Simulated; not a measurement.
# Which site? Al in place of Ga in random wurtzite alloy of AlN and GaN (72 atoms): runs compared

Aim: make Al in place of Ga at several sites of random wurtzite alloy of AlN and GaN (72 atoms), relax each, and compare their energies.

Computed with an electronic-structure code: Kohn-Sham DFT, PBE, PAW (set soft_2), plane waves.

**1. The cell as built**

The cell holds 72 atoms: 27 Ga, 36 N and 9 Al. Its edges and angles: a = 9.509 Å, b = 9.509 Å, c = 10.268 Å, α = 90.0°, β = 90.0°, γ = 120.0°. It derives from AlN and GaN. Wurtzite AlN, 3 x 3 x 2 conventional cells, 27 of 36 Al sites given to Ga at random (x = 0.750), lattice by Vegard's rule (a = 3.17 Å, c = 5.134 Å); not relaxed, displaced by a Gaussian of 0.02 Å.

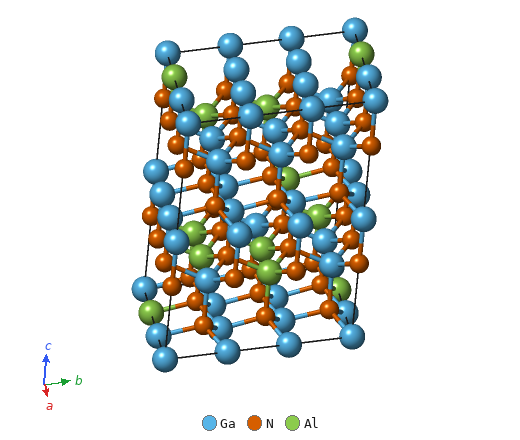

The cell as built. Bonds to atoms that aren't drawn are left out. Some periodic images of atoms are drawn too.

Limits known from the start: The Brillouin zone is sampled at Γ only, in a cell whose shortest periodic width is 8 Å.

**2. The reference run**

The reference is a single point at the end of the relaxation.

Every defect cell starts from the geometry of this run and is relaxed in the fixed cell.

Its input, with most atom lines left out:

```yaml
crystal:
  lattice:
    - [9.5094, 0.0, 0.0]
    - [-4.7547, 8.23538, 0.0]
    - [0.0, 0.0, 10.2684]
  atoms:
    - { symbol: Ga, position: [0.00222, 0.00153, 0.00088] }
    - { symbol: "N", position: [0.11094, 0.22317, 0.06693] }
    - { symbol: Al, position: [0.1128, 0.223, 0.25088] }
    - { symbol: "N", position: [0.00636, 0.00366, 0.30721] }
    - { symbol: Ga, position: [0.00153, 0.00184, 0.49858] }
    - { symbol: "N", position: [0.11213, 0.22286, 0.5663] }
    - { symbol: Al, position: [0.11184, 0.2237, 0.7509] }
    [... atom lines 8 to 72 left out ...]
kpoints:
  mp_grid: { grid: [1, 1, 1] }
hamiltonian:
  xc: pbe
scf:
  occupations: { method: fixed }
output:
  forces: true
  stress: true
  populations: true
  dos:
    method: { smearing: { sigma: 0.1 } }
    de: 0.1
    projected: { site_lists: { Al: [Al], Ga: [Ga], "N": ["N"] } }
  eigenvalues: true
  write_density: true
  write_potential: true
  volumetric_format: npy
```

- free energy per atom: -1678.4250 eV/atom
- r.m.s. force component: 0.01163 eV/Å
- pressure: 5.256 GPa

Filled and empty levels are parted by 2.40 eV at Γ alone; the mesh holds the band edges only if they fold onto it, so the gap at this level can be narrower or closed, while semilocal functionals tend to narrow gaps against experiment.

**3. The runs**

Each row is one run, on 4 threads of Arm Neoverse V2, shared host. The free energy is the program's total, comparable only between runs with the same functional, potentials and atoms.

```
                                 run  atoms    outcome  ionic steps, all passes  free energy (eV)   time  host memory (GiB)
           Single point at the start     72  converged                        -       -120845.066  6.9 s                1.0
                          Relaxation     72  converged                        4       -120846.600   21 s                1.0
Single point at the relaxed geometry     72  converged                        -       -120846.600   12 s                1.1
       Al on a site of Ga, site Ga69     72  converged                        4       -117603.053   65 s                1.8
       Al on a site of Ga, site Ga71     72  converged                        4       -117603.041   62 s                1.8
       Al on a site of Ga, site Ga49     72  converged                        4       -117603.056   64 s                1.8
       Al on a site of Ga, site Ga33     72  converged                        4       -117603.039   64 s                1.8
       Al on a site of Ga, site Ga61     72  converged                        4       -117603.055   65 s                1.8
```

In some runs the program notes that starting moments were not kept.

A closer look about site Ga49, the cheapest one, after relaxation: 10 atoms, nearest first, numbered in the order of the input, with positions taken from that point.

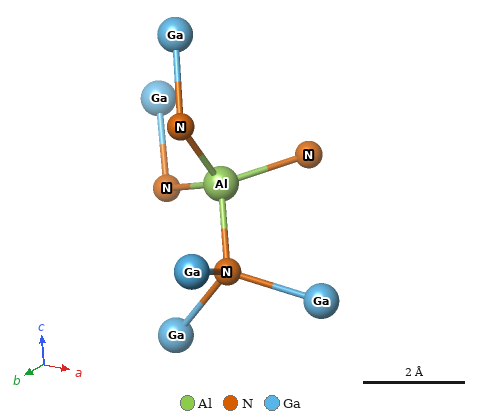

The atoms of the table, within 3.1 Å (arrows a, b, c point along x, y, z); some may hide others.

```
atom      x      y      z  distance (Å)  bonds
Al49   0.00   0.00   0.01          0.01      4
 N56   0.01   0.00  -1.89          1.89      4
 N50   0.02   1.79   0.60          1.89      4
 N66   1.56  -0.89   0.60          1.89      4
 N42  -1.57  -0.87   0.59          1.89      4
Ga47  -1.59  -0.91  -2.55          3.14      4
Ga55   0.02   1.84  -2.55          3.14      4
Ga71   1.60  -0.90  -2.55          3.14      4
Ga43  -1.58  -0.92   2.56          3.15      4
Ga51   0.01   1.84   2.56          3.15      4
```

The column of bonds counts only the pairs N-Ga within 2.38 Å, N-Al within 2.33 Å; other neighbours, such as metal atoms beside each other in a compound, aren't counted, and periodic images can show an atom twice.

**4. The sites compared**

All these cells hold the same atoms, so their energies can be compared with no chemical potential.

```
site  neighbours  mean distance (Å)  atoms within 6 Å  energy over the best site (eV)  before relaxation (eV)  gain on relaxing (eV)
Ga49          N4               1.94                76                            0.00                    0.00                   0.11
Ga61          N4               1.95                79                            0.00                    0.00                   0.11
Ga69          N4               1.95                78                            0.00                    0.01                   0.12
Ga71          N4               1.95                76                            0.01                    0.02                   0.11
Ga33          N4               1.96                81                            0.02                    0.02                   0.11
```

Neighbours are those of the relaxed host within 2.38 Å (N-Ga); other pairs aren't counted.

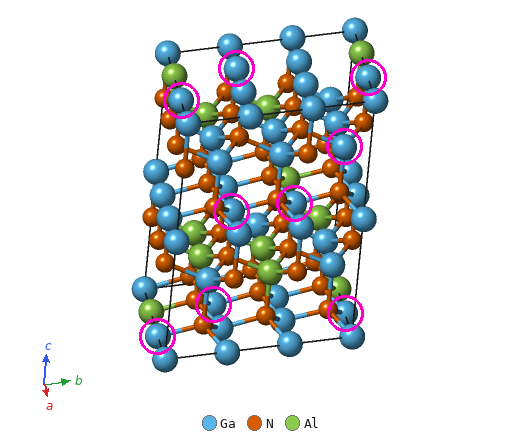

The relaxed cell with the tried sites ringed. Bonds to atoms that aren't drawn are left out. Some periodic images of atoms are drawn too.

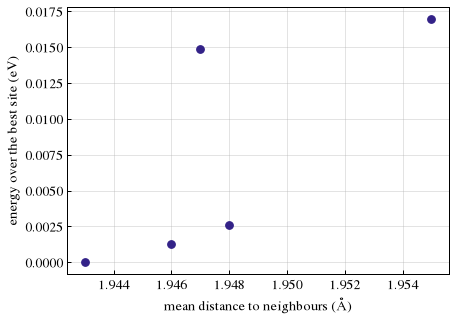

Site energy against the site's surroundings.

**5. What came out**

The cheapest site is Ga49 (4 neighbours, N4); the dearest, Ga33 (4 neighbours, N4), costs 0.017 eV more, a spread under the thermal energy at room temperature. Relaxation gains 0.11 to 0.12 eV and leaves the best site the same.

**Limits.** Defects are neutral and interact with their images. The reference ran with fixed occupations, but 5 of the 5 defect cells with fermi-dirac smearing of 0.025 eV, spin polarised. In the spin-polarised runs the search for a state of lower energy was switched off. Only 5 of the 27 Ga sites were tried; unless symmetry makes the others alike to these, a cheaper one may exist. The host structure and its lattice constant were typed by rule, without a check against the phase diagram. The pressure of 5.3 GPa means that a free cell would grow at this level.

The DFT runs together took 6 min of wall time.

[Logs are printed without paths, hosts, clocks, repeated set-up lines and the standing remarks that a program may print on its own settings, such as how far it seeks lower states.]

[Hosts, paths, dates, database ids (printed as entryN), source tags and the programs' standing remarks are cut or masked in the printed files.]
